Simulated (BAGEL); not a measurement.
# SiH2 (SMILES [SiH2]), step by step

Wanted: a single-point energy (HF/def2-TZVP), then a single-point energy (NEVPT2(2,2)/def2-TZVP), then a single-point energy (CASPT2(2,2)/def2-TZVP) of SiH2. 

The results are computed with BAGEL 1.2.2.

1 further run of the same task is left out (set aside as unsound or not needed).

### Step 1. The system as given

The species is SiH2 (3 atoms), meant as a singlet with charge 0. SMILES: `[SiH2]`. The Si1–H3 distance was set to 1.754 Å, away from the relaxed value.

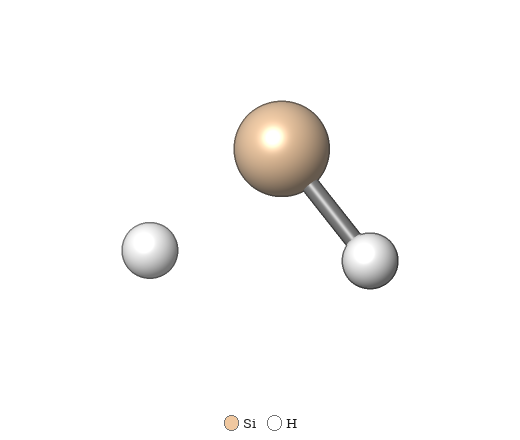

The structure, seen from a chosen angle (silicon light orange, hydrogen white).

### Step 2. The energy at HF/def2-TZVP (density fitting with svp-jkfit) (run 1)

The input, calc.json:

```json
{ "bagel": [

{
  "title": "molecule",
  "basis": "def2-tzvp.json",
  "df_basis": "svp-jkfit",
  "angstrom": true,
  "geometry": [
    { "atom": "Si", "xyz": [      -0.512511,       0.695930,      -0.199307 ] },
    { "atom": "H", "xyz": [       0.818989,       0.805930,       0.536793 ] },
    { "atom": "H", "xyz": [      -0.349100,      -1.047200,      -0.308900 ] }
  ]
},

{ "title": "hf" },

{ "title": "print", "file": "orbitals.molden", "orbitals": true }

]}
```

The basis set def2-TZVP is read from a file made from the Basis Set Exchange's data (not shown).

The run is started by

```sh
$ BAGEL_NUM_THREADS=1 BAGEL calc.json > calc.out
```

The program printed:

```text
* using 1 threads per process

  ===============================================================
  ===============================================================

  *** Geometry ***

  { "atom" : "Si", "xyz" : [     -0.968505,      1.315117,     -0.376636 ] },
  { "atom" : "H", "xyz" : [      1.547665,      1.522987,      1.014392 ] },
  { "atom" : "H", "xyz" : [     -0.659703,     -1.978921,     -0.583736 ] },

  Number of auxiliary basis functions:      164

  Since a DF basis is specified, we compute 2- and 3-index integrals:
    o Being stored without compression. Storage requirement is 0.003 GB

  Number of basis functions:       49
  Number of electrons      :       16

    * METHOD: MOLECULE                             0.04

  *** RHF ***

  === Nuclear Repulsion ===
     9.3054004895

      * DIIS with orbital gradients will be used.

  === RHF iteration (def2-tzvp.json) ===
      0       -289.99642305          0.00777163           0.00
      1       -290.01116651          0.00235145           0.00
      2       -290.01287247          0.00050917           0.00
      3       -290.01298123          0.00011118           0.00
      4       -290.01298649          0.00002045           0.00
      5       -290.01298662          0.00000500           0.00
      6       -290.01298662          0.00000158           0.00
      7       -290.01298662          0.00000040           0.00
      8       -290.01298662          0.00000008           0.00
      9       -290.01298662          0.00000002           0.00
     10       -290.01298662          0.00000000           0.00
    * SCF iteration converged.

    * Permanent dipole moment:
           (   -0.041486,    -0.209896,    -0.046434) a.u.

    * METHOD: HF                                   0.08

    * METHOD: PRINT                                0.01

  ===============================================================
```

Wall time 0.65 s (1 thread of AMD EPYC 7R43 (Zen 3), shared host); peak memory 0.14 GiB.

### Step 3. The energy at NEVPT2(2,2)/def2-TZVP (density fitting with svp-jkfit) (run 2)

The input, job.json:

```json
{ "bagel": [

{
  "title": "molecule",
  "basis": "def2-tzvp.json",
  "df_basis": "svp-jkfit",
  "angstrom": true,
  "geometry": [
    { "atom": "Si", "xyz": [      -0.512511,       0.695930,      -0.199307 ] },
    { "atom": "H", "xyz": [       0.818989,       0.805930,       0.536793 ] },
    { "atom": "H", "xyz": [      -0.349100,      -1.047200,      -0.308900 ] }
  ]
},

{ "title": "hf", "charge": 0 },

{
  "title": "nevpt2",
  "nstate": 1,
  "nact": 2,
  "nclosed": 7,
  "charge": 0,
  "active": [7, 10],
  "maxiter": 200,
  "natocc": true,
  "ncore": 5
},

{ "title": "print", "file": "orbitals.molden", "orbitals": true }

]}
```

The basis set def2-TZVP is read from a file made from the Basis Set Exchange's data (not shown).

The run is started by

```sh
$ BAGEL_NUM_THREADS=1 BAGEL job.json > job.out
```

The program printed:

```text
* using 1 threads per process

  ===============================================================
  ===============================================================

  *** Geometry ***

  { "atom" : "Si", "xyz" : [     -0.968505,      1.315117,     -0.376636 ] },
  { "atom" : "H", "xyz" : [      1.547665,      1.522987,      1.014392 ] },
  { "atom" : "H", "xyz" : [     -0.659703,     -1.978921,     -0.583736 ] },

  Number of auxiliary basis functions:      164

  Since a DF basis is specified, we compute 2- and 3-index integrals:
    o Being stored without compression. Storage requirement is 0.003 GB

  Number of basis functions:       49
  Number of electrons      :       16

    * METHOD: MOLECULE                             0.05

  *** RHF ***

[... 11 lines left out ...]
    * SCF iteration converged.
[... 1 line left out ...]
    * Permanent dipole moment:
[... 28 lines left out ...]
    * Second-order optimization converged. *

     guess   0:   closed 1.                   open ..

  === FCI iteration ===

      0  0      -290.01253465     6.74e-02      0.00
      1  0      -290.03129389     6.04e-04      0.00
      2  0 *    -290.03129628     8.91e-16      0.00

     * ci vector, state   0, <S^2> = 0.0000
       2.     0.9904481691
       .2    -0.1378855481

  === DF-NEVPT2 calculation ===

    * 3-index integral transformation done
    * assembly done

      NEVPT2 correlation energy:   -0.0855239771      0.02

          (+0)     -0.0527967301
          (+0)'    -0.0049213403
          (+1)     -0.0027008067
          (+1)'    -0.0000000000
          (+2)     -0.0003885504
          (-1)     -0.0160102226
          (-1)'     0.0000000000
          (-2)     -0.0087063269

      NEVPT2 total energy:       -290.1168202524

    * METHOD: NEVPT2                               0.39

    * METHOD: PRINT                                0.01

  ===============================================================
```

It took 1.1 s on 1 thread of AMD EPYC 7R43 (Zen 3), shared host; peak memory 0.14 GiB.

### Step 4. The energy at CASPT2(2,2)/def2-TZVP (density fitting with svp-jkfit) (run 3)

The input, caspt2.json:

```json
{ "bagel": [

{
  "title": "molecule",
  "basis": "def2-tzvp.json",
  "df_basis": "svp-jkfit",
  "angstrom": "true",
  "geometry": [
    { "atom": "Si", "xyz": [   -0.512511,    0.695930,   -0.199307 ] },
    { "atom": "H", "xyz": [    0.818989,    0.805930,    0.536793 ] },
    { "atom": "H", "xyz": [   -0.349100,   -1.047200,   -0.308900 ] }
  ]
},
{
  "title": "hf"
},
{
  "title": "casscf",
  "nstate": 1,
  "nact": 2,
  "nclosed": 7,
  "active": [7, 10],
  "maxiter": 200,
  "natocc": "true"
},
{
  "title": "print",
  "file": "orbitals.molden",
  "orbitals": "true"
},
{
  "title": "smith",
  "method": "caspt2",
  "ms": "true",
  "xms": "true",
  "sssr": "true",
  "shift": 0.2,
  "shift_imag": "true",
  "ncore": 5
}

]}
```

The basis set def2-TZVP is read from a file made from the Basis Set Exchange's data (not shown).

The run is started by

```sh
$ BAGEL_NUM_THREADS=1 BAGEL caspt2.json > caspt2.out
```

The program printed:

```text
* using 1 threads per process

  ===============================================================
  ===============================================================

  *** Geometry ***

  { "atom" : "Si", "xyz" : [     -0.968505,      1.315117,     -0.376636 ] },
  { "atom" : "H", "xyz" : [      1.547665,      1.522987,      1.014392 ] },
  { "atom" : "H", "xyz" : [     -0.659703,     -1.978921,     -0.583736 ] },

  Number of auxiliary basis functions:      164

  Since a DF basis is specified, we compute 2- and 3-index integrals:
    o Being stored without compression. Storage requirement is 0.003 GB

  Number of basis functions:       49
  Number of electrons      :       16

    * METHOD: MOLECULE                             0.03

  *** RHF ***

[... 11 lines left out ...]
    * SCF iteration converged.
[... 1 line left out ...]
    * Permanent dipole moment:
[... 27 lines left out ...]
    * Second-order optimization converged. *
[... 9 lines left out ...]
     * ci vector, state   0, <S^2> = 0.0000
[... 16 lines left out ...]
    * Zeroth order energy : state  0       -0.8178700415
[... 4 lines left out ...]
       #      aibj      arbs      arbi      airj      risj      airs      arst      rist         Etot      error   time
[... 10 lines left out ...]
      ------------------------------------------------------------------------------------------------------------------

    * CASPT2 energy : state  0     -290.1205942735
        w/o shift correction       -290.1194470353
        reference weight              0.9552796850

    * METHOD: SMITH                                0.13

  ===============================================================
```

Run time: 1.1 s. Hardware: 1 thread of AMD EPYC 7R43 (Zen 3), shared host; peak memory 0.14 GiB.

### Step 5. Summary of results

```
                                  quantity          value
         run 1, HF/def2-TZVP: total energy  -290.01299 Eh
        run 1, HF/def2-TZVP: dipole moment         0.56 D
          run 1, HF/def2-TZVP: HOMO energy       -9.34 eV
          run 1, HF/def2-TZVP: LUMO energy        0.04 eV
        run 1, HF/def2-TZVP: HOMO–LUMO gap        9.38 eV
run 2, NEVPT2(2,2)/def2-TZVP: total energy  -290.11682 Eh
run 3, CASPT2(2,2)/def2-TZVP: total energy  -290.12059 Eh
```
